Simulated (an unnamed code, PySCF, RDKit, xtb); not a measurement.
# C3H9AlF2O: ranking a sample of isomers, part 3 of 3

Which of a sample of isomers of C3H9AlF2O is the most stable in the gas at 298.15 K, and what are its properties? The sample is small against all isomers, and the most stable one of this formula need not be in it.

xtb, the unnamed code and PySCF; isolated molecules.

## 14. Electronic excitations (TD-PBE0/def2-SVPD)

An in-house driver calls PySCF's response routines at TD-PBE0/def2-SVPD; it has no typed input.

The log of the run:

```text
coarse grid: 13720 points
cycle   1  E = -635.9847681581  dE =  5.080e-01  |g| = 7.311e-01  |ddm| = 4.966e+00
cycle   2  E = -635.9165524297  dE =  6.822e-02  |g| = 9.940e-01  |ddm| = 1.720e+00
cycle   3  E = -636.0848230660  dE = -1.683e-01  |g| = 6.993e-02  |ddm| = 9.480e-01
cycle   4  E = -636.0855538499  dE = -7.308e-04  |g| = 3.110e-02  |ddm| = 1.022e-01
cycle   5  E = -636.0857490858  dE = -1.952e-04  |g| = 6.409e-03  |ddm| = 3.907e-02
cycle   6  E = -636.0857547324  dE = -5.647e-06  |g| = 3.522e-03  |ddm| = 9.411e-03
cycle   7  E = -636.0857570817  dE = -2.349e-06  |g| = 2.734e-04  |ddm| = 3.257e-03
final grid: 128280 points
cycle   8  E = -636.1798893407  dE = -4.164e-05  |g| = 1.094e-02  |ddm| = 1.163e-01
cycle   9  E = -636.1798675602  dE =  2.178e-05  |g| = 1.568e-02  |ddm| = 2.498e-02
cycle  10  E = -636.1799124496  dE = -4.489e-05  |g| = 1.242e-03  |ddm| = 1.297e-02
cycle  11  E = -636.1799127859  dE = -3.363e-07  |g| = 3.043e-04  |ddm| = 1.597e-03
cycle  12  E = -636.1799127995  dE = -1.362e-08  |g| = 1.431e-04  |ddm| = 4.126e-04
cycle  13  E = -636.1799128028  dE = -3.284e-09  |g| = 1.744e-05  |ddm| = 1.403e-04
cycle  14  E = -636.1799128029  dE = -6.389e-11  |g| = 4.844e-06  |ddm| = 3.740e-05
converged SCF energy = -636.1799128029

Static polarisability (au): isotropic 76.635, principal 70.065 77.742 82.097

Singlet excitations
state   eV       nm        f      main configurations
  1   6.4889    191.1   0.00077   H->L 0.85, H->L+1 0.13
  2   6.6284    187.0   0.00397   H-1->L 0.84, H-1->L+1 0.13
  3   7.1329    173.8   0.05843   H->L+1 0.83, H->L 0.11
  4   7.2658    170.6   0.06623   H-1->L+1 0.84, H-1->L 0.10
  5   7.5528    164.2   0.01982   H->L+2 0.76, H-1->L+2 0.14
  6   7.5575    164.1   0.03126   H-1->L+2 0.52, H->L+2 0.16, H->L+5 0.08
  7   7.8195    158.6   0.04463   H->L+3 0.60, H-1->L+2 0.20
  8   7.9397    156.2   0.00433   H->L+4 0.27, H-1->L+4 0.23, H->L+3 0.21

Triplet excitations (Tamm-Dancoff, eV): 5.9742 6.1058 6.9003
```

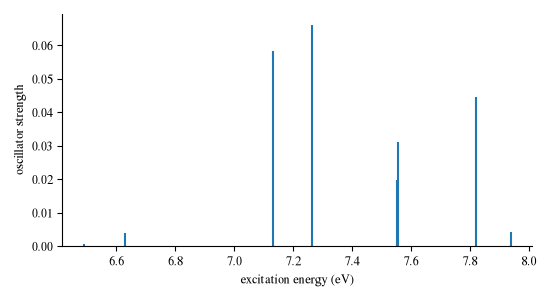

Vertical excitations as sticks.

The roots found:

```
excited state  energy (eV)  strength
            1        6.489    0.0008
            2        6.628    0.0040
            3        7.133    0.0584
            4        7.266    0.0662
            5        7.553    0.0198
            6        7.558    0.0313
            7        7.819    0.0446
            8        7.940    0.0043
```

## 15. NMR shieldings (GIAO PBE0/pcSseg-1)

An in-house driver calls PySCF's response routines at GIAO PBE0/pcSseg-1; it has no typed input.

The log of the run:

```text
coarse grid: 13720 points
cycle   1  E = -636.3085245173  dE =  5.580e-01  |g| = 7.800e-01  |ddm| = 3.246e+00
cycle   2  E = -636.2353646732  dE =  7.316e-02  |g| = 1.066e+00  |ddm| = 9.472e-01
cycle   3  E = -636.4144581404  dE = -1.791e-01  |g| = 6.466e-02  |ddm| = 5.466e-01
cycle   4  E = -636.4150278709  dE = -5.697e-04  |g| = 3.045e-02  |ddm| = 5.822e-02
cycle   5  E = -636.4152061667  dE = -1.783e-04  |g| = 6.748e-03  |ddm| = 2.376e-02
cycle   6  E = -636.4152123325  dE = -6.166e-06  |g| = 3.285e-03  |ddm| = 5.279e-03
cycle   7  E = -636.4152142120  dE = -1.879e-06  |g| = 3.909e-04  |ddm| = 2.081e-03
final grid: 128280 points
cycle   8  E = -636.4807831141  dE = -3.530e-05  |g| = 1.190e-02  |ddm| = 2.340e-02
cycle   9  E = -636.4807583553  dE =  2.476e-05  |g| = 1.710e-02  |ddm| = 1.448e-02
cycle  10  E = -636.4808085398  dE = -5.018e-05  |g| = 1.345e-03  |ddm| = 8.601e-03
cycle  11  E = -636.4808089178  dE = -3.780e-07  |g| = 3.092e-04  |ddm| = 1.078e-03
cycle  12  E = -636.4808089303  dE = -1.246e-08  |g| = 1.398e-04  |ddm| = 2.421e-04
cycle  13  E = -636.4808089330  dE = -2.690e-09  |g| = 1.795e-05  |ddm| = 7.590e-05
cycle  14  E = -636.4808089330  dE = -5.798e-11  |g| = 5.369e-06  |ddm| = 1.777e-05
converged SCF energy = -636.4808089330

GIAO shielding tensors (ppm)
atom      isotropic    diamagn.    paramagn.     s11        s22        s33       span
  0 C      164.177     249.722     -85.545    147.810    160.049    184.673     36.863
  1 C       72.389     236.300    -163.911     46.707     74.130     96.330     49.624
  2 C       79.103     243.800    -164.697     56.981     76.465    103.864     46.884
  3 Al     396.010     796.486    -400.476    373.557    388.045    426.428     52.872
  4 F      322.698     474.161    -151.463    213.477    356.615    398.002    184.524
  5 F      357.082     471.049    -113.967    236.011    364.739    470.495    234.484
  6 O      194.625     406.875    -212.250    137.146    201.805    244.924    107.779
  7 H       28.655      30.028      -1.373     24.698     27.753     33.513      8.814
  8 H       29.259      29.089       0.169     25.143     27.919     34.714      9.570
  9 H       29.596      25.086       4.510     25.480     27.047     36.261     10.780
 10 H       25.501      27.687      -2.186     22.684     26.090     27.729      5.045
 11 H       27.100      31.266      -4.166     23.715     26.887     30.698      6.982
 12 H       26.863      30.887      -4.024     23.780     26.157     30.651      6.871
 13 H       26.778      31.201      -4.423     23.487     26.374     30.473      6.986
 14 H       25.090      30.153      -5.063     20.935     25.691     28.643      7.707
 15 H       25.603      29.075      -3.472     21.197     26.627     28.985      7.789
```

Isotropic shieldings, averaged over atoms that the bond graph makes equivalent (absolute, not shifts):

```
        atoms  shielding (ppm)
           C1            164.2
           C2             72.4
           C3             79.1
          Al4            396.0
           F5            322.7
           F6            357.1
           O7            194.6
  H8, H9, H10            29.17
          H11            25.50
H12, H13, H14            26.91
     H15, H16            25.35
```

## 16. The cation at the same geometry (PBE0/def2-SVPD)

The input, input.yaml:

```yaml
crystal:
  periodic: [false, false, false]
  atoms:
    - {symbol: C, position_ang: [1.507107, -1.616067, -2.119467]}
    - {symbol: C, position_ang: [1.868317, -0.357554, -1.384399]}
    - {symbol: C, position_ang: [0.920923, 1.541621, -0.290257]}
    - {symbol: Al, position_ang: [-1.160908, -0.661297, -0.531239]}
    - {symbol: F, position_ang: [2.792147, -0.610456, -0.406935]}
    - {symbol: F, position_ang: [0.887931, 2.381343, -1.357651]}
    - {symbol: O, position_ang: [0.717987, 0.210405, -0.739590]}
    - {symbol: H, position_ang: [1.107634, -2.362988, -1.418806]}
    - {symbol: H, position_ang: [0.757220, -1.407553, -2.894641]}
    - {symbol: H, position_ang: [2.414846, -2.016705, -2.591950]}
    - {symbol: H, position_ang: [2.285159, 0.420267, -2.043586]}
    - {symbol: H, position_ang: [-1.731169, 0.519819, 0.378911]}
    - {symbol: H, position_ang: [-1.628705, -0.724442, -2.053977]}
    - {symbol: H, position_ang: [-0.776076, -2.035084, 0.179192]}
    - {symbol: H, position_ang: [0.093165, 1.763399, 0.394301]}
    - {symbol: H, position_ang: [1.906173, 1.606856, 0.194887]}
basis:
  gaussian: {orbitals: def2-SVPD}
total_charge: 1
magnetization: {spin_polarized: true, initial_magnetization: 1}
hamiltonian: {xc: {name: PBE0}}
```

On the command line:

```sh
$ dft run input.yaml --threads 4 --pin off --max-ram 7830MiB --events-out events.jsonl --progress --plain --runs-dir runs
```

The log of the run, cut to the lines that bear on the results:

```text
Warning: RAYON_NUM_THREADS=4 ignored (pool sized by the plan → 4); use --threads N
[... 2 set-up lines as earlier in the session ...]
[...]
1883 factors; their error is unknown
[...]
mean field -17301.38713725 eV, -635.8142499926 hartree, gradient 1.3e-5 eV, S^2 0.763058; 3 other end points of the search recorded, 0 dependent functions left out
reference -17301.38718165 eV, -635.8142516242 hartree; 33, 32 occupied and 192, 193 virtual orbitals, 1883 factors
Total energy: -17301.38718165 eV, -635.8142516242 hartree
```

Run time: 44 s. Hardware: 4 threads of Arm Neoverse V1, shared host; peak memory 1.4 GiB.

Difference from the parent: 9.95 eV.

## 17. The anion at the same geometry (PBE0/def2-SVPD)

Edit input.yaml of step 16 so:

```diff
@@ -21,4 +21,5 @@
   gaussian: {orbitals: def2-SVPD}
-total_charge: 1
+total_charge: -1
 magnetization: {spin_polarized: true, initial_magnetization: 1}
 hamiltonian: {xc: {name: PBE0}}
+scf: {lower_state_search: off}
```

On the command line:

```sh
$ dft run input.yaml --threads 4 --pin off --max-ram 7830MiB --events-out events.jsonl --progress --plain --runs-dir runs
```

The log of the run, cut to the lines that bear on the results:

```text
Warning: RAYON_NUM_THREADS=4 ignored (pool sized by the plan → 4); use --threads N
[... 2 set-up lines as earlier in the session ...]
[...]
1883 factors; their error is unknown
[...]
mean field -17310.04937149 eV, -636.1325812294 hartree, gradient 8.0e-6 eV, S^2 0.750971; 0 other end points of the search recorded, 0 dependent functions left out
reference -17310.04942450 eV, -636.1325831774 hartree; 34, 33 occupied and 191, 192 virtual orbitals, 1883 factors
Total energy: -17310.04942450 eV, -636.1325831774 hartree
Checks for a lower state left out: stability, starts, cluster_reference, orbital_swaps, neighbouring_geometries, increment
```

Run time: 8.4 s. Hardware: 4 threads of Arm Neoverse V1, shared host; peak memory 0.88 GiB.

Parent less the species with the added electron: -1.29 eV. The extra electron isn't bound at this geometry, so the number measures the basis, not the molecule.

## 18. The triplet at the same geometry (PBE0/def2-SVPD)

Edit input.yaml of step 17 so:

```diff
@@ -1 +1,4 @@
+basis:
+  gaussian:
+    orbitals: def2-SVPD
 crystal:
@@ -19,7 +22,6 @@
     - {symbol: H, position_ang: [1.906173, 1.606856, 0.194887]}
-basis:
-  gaussian: {orbitals: def2-SVPD}
-total_charge: -1
-magnetization: {spin_polarized: true, initial_magnetization: 1}
-hamiltonian: {xc: {name: PBE0}}
-scf: {lower_state_search: off}
+magnetization:
+  spin_polarized: true
+  initial_magnetization: 2
+hamiltonian:
+  xc: pbe0
```

On the command line:

```sh
$ dft run input.yaml --threads 4 --pin off --max-ram 7830MiB --events-out events.jsonl --progress --plain --runs-dir runs
```

The log of the run, cut to the lines that bear on the results:

```text
Warning: RAYON_NUM_THREADS=4 ignored (pool sized by the plan → 4); use --threads N
[... 2 set-up lines as earlier in the session ...]
[...]
1883 factors; their error is unknown
[...]
mean field -17305.19868273 eV, -635.9543217052 hartree, gradient 6.1e-6 eV, S^2 2.009402; 5 other end points of the search recorded, 0 dependent functions left out
reference -17305.19873853 eV, -635.9543237560 hartree; 34, 32 occupied and 191, 193 virtual orbitals, 1883 factors
Total energy: -17305.19873853 eV, -635.9543237560 hartree
```

It took 47 s on 4 threads of Arm Neoverse V1, shared host; peak memory 1.4 GiB.

It lies 6.14 eV above the singlet.

## 19. Results

What follows sums up all 3 parts.

| quantity | value |
| --- | --- |
| lowest structure found | C[C@H](F)[O+]([AlH3-])CF, singlet |
| next finalist | C[O+](C)[AlH2-][CH](F)F, singlet, 2.3 kcal/mol higher in G |
| share at equilibrium, among the finalists | 97.9 % |
| funnel | 23 starts, 21 minima at GFN2-xTB, 16 screening runs, 6 relaxed, 5 ranked |
| dipole moment (PBE0/def2-SVPD) | 3.38 D |
| HOMO energy (PBE0/def2-SVPD) | -7.68 eV |
| LUMO energy (PBE0/def2-SVPD) | 0.14 eV |
| HOMO–LUMO gap (PBE0/def2-SVPD) | 7.81 eV |
| lowest excitation (TD-PBE0/def2-SVPD) | 6.49 eV (f = 0.001) |
| strongest of the states computed, same level | 7.27 eV (f = 0.066) |
| lowest triplet excitation, same level, Tamm-Dancoff | 5.97 eV |
| vertical ionisation energy | 9.95 eV |
| vertical electron affinity | -1.29 eV (unbound: the value depends on the basis) |
| vertical triplet less singlet | +6.14 eV |

What this shows: The lowest structure found is `C[C@H](F)[O+]([AlH3-])CF`. The margin, 2.3 kcal/mol, is modest. GFN2-xTB, r2SCAN-D4/def2-SVP, B3LYP-D3(BJ)/def2-SVP, HF/def2-SVP and MP2/def2-SVP already put its bonding pattern lowest among the structures in one piece; HF/STO-3G favours the singlet C[O+](CF)[AlH2-][CH2]F. 7 minima inside the window were never screened. Lowest found is not proven lowest: the search is finite, and each finalist counts with one conformer. Only 6 drawn patterns were tried, so whole families of isomers are missing, and the result ranks this sample alone. The lowest isomer need not be the one that is made and kept in a bottle, which depends on barriers.
